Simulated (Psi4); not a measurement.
Single-point calculation of CuCl2

CuCl2, multiplicity 2, SMILES [Cl][Cu][Cl], computed with M06-2X/6-31G*, UKS (Psi4 1.11).

The geometry comes from this level: GFN2-xTB.

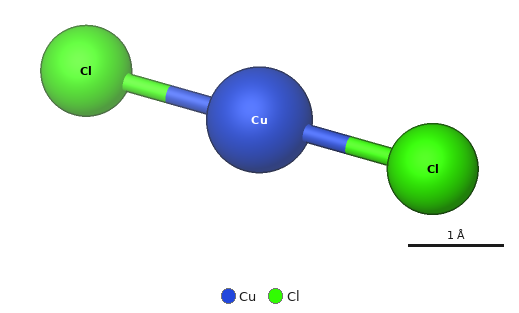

Figure 1. The structure as given in the input (ball-and-stick view, seen at a tilt). Sticks mark near contacts.

Input file (input.dat):
```
memory 1.6 GB

molecule {
  0 2
  Cu    -0.000180    -0.000100    -0.000330
  Cl    -0.015280    -0.019280     2.034520
  Cl     0.015460     0.019390    -2.034190
  symmetry c1
}

set reference uks
set puream true
set scf_type df
set dft_radial_points 99
set dft_spherical_points 590
set df_basis_scf def2-universal-jfit
set maxiter 150

result = energy("m06-2x/6-31G*")
print_variables()
```

Run on 1 thread of Intel Xeon @ 3.00GHz (Skylake/Cascade Lake), 16 GiB of memory available, shared host.

Launch command:
```bash
psi4 -n 1 input.dat output.dat
```

Log:
```
Psi4 1.11 release

   => Loading Basis Set <=

    Name: 6-31G*
    Role: ORBITAL
    Keyword: BASIS

         ---------------------------------------------------------
                                   SCF
                              UKS Reference
                        1 Threads,   1525 MiB Core
         ---------------------------------------------------------

  ==> Geometry <==

    Molecular point group: c1
    Full point group: Cs

    Geometry (in Angstrom), charge = 0, multiplicity = 2:

       Center              X                  Y                   Z               Mass
    ------------   -----------------  -----------------  -----------------  -----------------
         CU           0.000163870405    -0.000260556952     0.000000000000    62.929597720000
         CL           0.022871740355     2.034609158175     0.000000000000    34.968852682000
         CL          -0.023166639898    -2.034140262488    -0.000000000000    34.968852682000

  Running in c1 symmetry.

  Rotational constants: A = 5067587.69000  B =      0.05823  C =      0.05823 [cm^-1]
  Rotational constants: A = 151922456971.48996  B =   1745.77517  C =   1745.77515 [MHz]
  Nuclear repulsion =  294.044437755223498

  Charge       = 0
  Multiplicity = 2
  Electrons    = 63
  Nalpha       = 32
  Nbeta        = 31

  ==> Algorithm <==

  SCF Algorithm Type is DF.
  DIIS enabled.
  MOM disabled.
  Fractional occupation disabled.
  Guess Type is SAD.
  Energy threshold   = 1.00e-06
  Density threshold  = 1.00e-06
  Integral threshold = 1.00e-12

  ==> Primary Basis <==

  Basis Set: 6-31G*
    Blend: 6-31G*
    Number of shells: 28
    Number of basis functions: 70
    Number of Cartesian functions: 77
    Spherical Harmonics?: true
    Max angular momentum: 3

  ==> DFT Potential <==

   => LibXC <=

    Version 7.1.2

   => Composite Functional: M06-2X <=

    Deriv               =              1
    GGA                 =           TRUE
    Meta                =           TRUE

    Exchange Hybrid     =           TRUE
    MP2 Hybrid          =          FALSE

   => Exchange Functionals <=

    1.0000   XC_HYB_MGGA_X_M06_2X

   => Exact (HF) Exchange <=

    0.5400               HF

   => Correlation Functionals <=

    1.0000   XC_MGGA_C_M06_2X

   => LibXC Density Thresholds  <==

    XC_MGGA_C_M06_2X:  1.00E-12
    XC_HYB_MGGA_X_M06_2X:  1.00E-15

   => Molecular Quadrature <=

    Radial Scheme          =       TREUTLER
    Pruning Scheme         =           NONE
    Nuclear Scheme         =       TREUTLER

    Blocking Scheme        =         OCTREE
    BS radius alpha        =              1
    Pruning alpha          =              1
    Radial Points          =             99
    Spherical Points       =            590
    Total Points           =         165706
    Total Blocks           =           1350
    Max Points             =            256
    Max Functions          =             67
    Weights Tolerance      =       1.00E-15

   => Loading Basis Set <=

    Name: DEF2-UNIVERSAL-JFIT
    Role: JKFIT
    Keyword: DF_BASIS_SCF

  ==> Integral Setup <==

  DFHelper Memory: AOs need 0.008 GiB; user supplied 0.546 GiB.
  SCF_SUBTYPE=INCORE selected. In-core MEM_DF algorithm will be used.
  Using in-core AOs.

  ==> MemDFJK: Density-Fitted J/K Matrices <==

    J tasked:                   Yes
    K tasked:                   Yes
    wK tasked:                   No
    Memory [MiB]:               558
    Algorithm:                 Core
    Schwarz Cutoff:           1E-12
    Mask sparsity (%):       4.3673
    Fitting Condition:        1E-10

   => Auxiliary Basis Set <=

  Basis Set: DEF2-UNIVERSAL-JFIT
    Blend: DEF2-UNIVERSAL-JFIT
    Number of shells: 57
    Number of basis functions: 193
    Number of Cartesian functions: 248
    Spherical Harmonics?: true
    Max angular momentum: 4

  Cached 100.0% of DFT collocation blocks in 0.572 [GiB].

  Minimum eigenvalue in the overlap matrix is 2.0648515748E-02.
  Reciprocal condition number of the overlap matrix is 6.3219424833E-03.
    Using symmetric orthogonalization.

  ==> Pre-Iterations <==

  SCF Guess: Superposition of Atomic Densities via on-the-fly atomic UHF (no occupation information).

   -------------------------
    Irrep   Nso     Nmo
   -------------------------
     A         70      70
   -------------------------
    Total      70      70
   -------------------------

  ==> Iterations <==

                           Total Energy        Delta E     RMS |[F,P]|

   @DF-UKS iter SAD: -2550.87279739385986   -2.55087e+03   0.00000e+00
   @DF-UKS iter   1: -2550.24545196840108    6.27345e-01   4.60856e-02 DIIS/ADIIS
   @DF-UKS iter   2: -2514.17803853164060    3.60674e+01   9.50016e-02 DIIS/ADIIS
   @DF-UKS iter   3: -2552.28495072203532   -3.81069e+01   2.94000e-02 DIIS/ADIIS
   @DF-UKS iter   4: -2553.15752180732579   -8.72571e-01   2.95820e-03 DIIS/ADIIS
   @DF-UKS iter   5: -2553.17432639366052   -1.68046e-02   9.38694e-04 DIIS/ADIIS
   @DF-UKS iter   6: -2553.17615746674528   -1.83107e-03   1.61813e-04 DIIS/ADIIS
   @DF-UKS iter   7: -2553.17641560161928   -2.58135e-04   1.09777e-04 DIIS/ADIIS
   @DF-UKS iter   8: -2553.17649335498800   -7.77534e-05   9.21751e-05 DIIS
   @DF-UKS iter   9: -2553.17651942631255   -2.60713e-05   4.37893e-05 DIIS
   @DF-UKS iter  10: -2553.17652311315123   -3.68684e-06   2.53445e-06 DIIS
   @DF-UKS iter  11: -2553.17652313993221   -2.67810e-08   4.94354e-07 DIIS
  Energy and wave function converged.

  ==> Post-Iterations <==

   Electrons on quadrature grid:
      Nalpha   =   31.9999999935 ; deviation = -6.537e-09
      Nbeta    =   31.0000000763 ; deviation = 7.628e-08
      Ntotal   =   63.0000000697 ; deviation = 6.974e-08

   @Spin Contamination Metric:   2.141295718E-03
   @S^2 Expected:                7.500000000E-01
   @S^2 Observed:                7.521412957E-01
   @S   Expected:                5.000000000E-01
   @S   Observed:                5.000000000E-01

    Orbital Energies [Eh]
    ---------------------

    Alpha Occupied:

       1A   -323.634767     2A   -102.558988     3A   -102.558923
       4A    -39.185203     5A    -34.213866     6A    -34.204468
       7A    -34.189970     8A     -9.635597     9A     -9.635464
      10A     -7.326313    11A     -7.326219    12A     -7.316298
      13A     -7.316202    14A     -7.314426    15A     -7.314333
      16A     -4.730284    17A     -3.244948    18A     -3.238882
      19A     -3.169478    20A     -0.925629    21A     -0.908566
      22A     -0.669969    23A     -0.634783    24A     -0.609372
      25A     -0.596575    26A     -0.588201    27A     -0.447653
      28A     -0.431085    29A     -0.409222    30A     -0.404623
      31A     -0.388649    32A     -0.381966

    Alpha Virtual:

      33A     -0.018399    34A      0.005185    35A      0.010602
      36A      0.083132    37A      0.156284    38A      0.176776
      39A      0.186307    40A      0.397619    41A      0.466242
      42A      0.492234    43A      0.495532    44A      0.523174
      45A      0.575546    46A      0.578517    47A      0.621880
      48A      0.699293    49A      0.887343    50A      0.892275
      51A      0.927478    52A      0.927484    53A      0.928391
      54A      0.928412    55A      0.936439    56A      0.940883
      57A      1.032182    58A      1.315636    59A      1.973930
      60A      1.973937    61A      2.003782    62A      2.043240
      63A      2.313988    64A      2.314536    65A      2.334657
      66A      2.334761    67A      2.362106    68A      2.367271
      69A      2.391037    70A      2.614642

    Beta Occupied:

       1A   -323.634891     2A   -102.558339     3A   -102.558276
       4A    -39.167961     5A    -34.186645     6A    -34.180896
       7A    -34.171974     8A     -9.635487     9A     -9.635357
      10A     -7.326146    11A     -7.326052    12A     -7.314295
      13A     -7.314204    14A     -7.313981    15A     -7.313889
      16A     -4.686652    17A     -3.164203    18A     -3.159207
      19A     -3.151228    20A     -0.920952    21A     -0.904037
      22A     -0.606861    23A     -0.580735    24A     -0.565996
      25A     -0.561482    26A     -0.442245    27A     -0.429022
      28A     -0.408089    29A     -0.403282    30A     -0.396673
      31A     -0.378441

    Beta Virtual:

      32A     -0.111363    33A     -0.015095    34A      0.008057
      35A      0.011694    36A      0.084054    37A      0.158735
      38A      0.178377    39A      0.186884    40A      0.400779
      41A      0.467544    42A      0.496309    43A      0.497334
      44A      0.523657    45A      0.579211    46A      0.579317
      47A      0.622308    48A      0.700372    49A      0.893684
      50A      0.898273    51A      0.931739    52A      0.931746
      53A      0.932668    54A      0.932679    55A      0.940269
      56A      0.941506    57A      1.036073    58A      1.319632
      59A      1.983695    60A      1.986311    61A      2.055345
      62A      2.096125    63A      2.317858    64A      2.324353
      65A      2.333294    66A      2.333726    67A      2.370429
      68A      2.379115    69A      2.390444    70A      2.615612

    Final Occupation by Irrep:
              A
    DOCC [    31 ]
    SOCC [     1 ]
    NA   [    32 ]
    NB   [    31 ]

  @DF-UKS Final Energy: -2553.17652313993221

   => Energetics <=

    Nuclear Repulsion Energy =            294.0444377552234982
    One-Electron Energy =               -4137.8893701438319113
    Two-Electron Energy =                1349.0325503876395032
    DFT Exchange-Correlation Energy =     -58.3641411389631557
    Empirical Dispersion Energy =           0.0000000000000000
    VV10 Nonlocal Energy =                  0.0000000000000000
    Total Energy =                      -2553.1765231399317599

  UHF NO Occupations:
  HONO-2 :   30  A 1.9996824
  HONO-1 :   31  A 1.9996009
  HONO-0 :   32  A 1.0000000
  LUNO+0 :   33  A 0.0003991
  LUNO+1 :   34  A 0.0003176
  LUNO+2 :   35  A 0.0002364
  LUNO+3 :   36  A 0.0000254

Computation Completed

Properties will be evaluated at   0.000000,   0.000000,   0.000000 [a0]

Properties computed using the SCF density matrix

 Multipole Moments:

 ------------------------------------------------------------------------------------
     Multipole            Electronic (a.u.)      Nuclear  (a.u.)        Total (a.u.)
 ------------------------------------------------------------------------------------

 L = 1.  Multiply by 2.5417464519 to convert [e a0] to [Debye]
 Dipole X            :          0.0009396           -0.0004933            0.0004463
 Dipole Y            :         -0.0026278            0.0007844           -0.0018434
 Dipole Z            :          0.0000001           -0.0000000            0.0000001
 Magnitude           :                                                    0.0018967

 ------------------------------------------------------------------------------------

	total time  =         11 seconds =       0.18 minutes

  Variable Map:
  ----------------------------------------------------------------------------
  "CURRENT ENERGY"              =>   -2553.176523139932
  "CURRENT REFERENCE ENERGY"    =>   -2553.176523139932
  "DD SOLVATION ENERGY"         =>       0.000000000000
  "DFT FUNCTIONAL TOTAL ENERGY" =>   -2553.176523139932
  "DFT TOTAL ENERGY"            =>   -2553.176523139932
  "DFT VV10 ENERGY"             =>       0.000000000000
  "DFT XC ENERGY"               =>     -58.364141138963
  "GRID ELECTRONS ALPHA"        =>      31.999999993463
  "GRID ELECTRONS BETA"         =>      31.000000076278
  "GRID ELECTRONS TOTAL"        =>      63.000000069741
  "NUCLEAR REPULSION ENERGY"    =>     294.044437755223
  "ONE-ELECTRON ENERGY"         =>   -4137.889370143832
  "PCM POLARIZATION ENERGY"     =>       0.000000000000
  "PE ENERGY"                   =>       0.000000000000
  "SCF ITERATION ENERGY"        =>   -2553.176523139932
  "SCF ITERATIONS"              =>      11.000000000000
  "SCF TOTAL ENERGY"            =>   -2553.176523139932
  "TWO-ELECTRON ENERGY"         =>    1349.032550387640
  "XC GRID RADIAL POINTS"       =>      99.000000000000
  "XC GRID SPHERICAL POINTS"    =>     590.000000000000
  "XC GRID TOTAL POINTS"        =>  165706.000000000000

  Array Variable Map:
  ----------------------------------------------------------------------------
  "CURRENT DIPOLE"              =>       0.000446292335 ... 0.000000135929 1 by 3
  "SCF DIPOLE"                  =>       0.000446292335 ... 0.000000135929 1 by 3
  "SCF TOTAL ENERGIES"          =>   -2550.872797393860 ... -2553.176523139932 1 by 12

    Psi4 run time: 0:00:11.05
```

Results in brief:

| quantity | value |
| --- | --- |
| outcome | converged |
| total energy | −2553.176523 hartree |
| basis functions | 70 |
| ⟨S²⟩ | 0.752 |
| dipole moment | 0.00 D |
| wall time | 13 s |
| peak memory | 0.82 GiB |

Notes:

These settings are looser than, or depart from, a standard set-up, so the numbers are not reference values for this system. The record of the run, not the program, notes: Coulomb fitting set used for exchange.
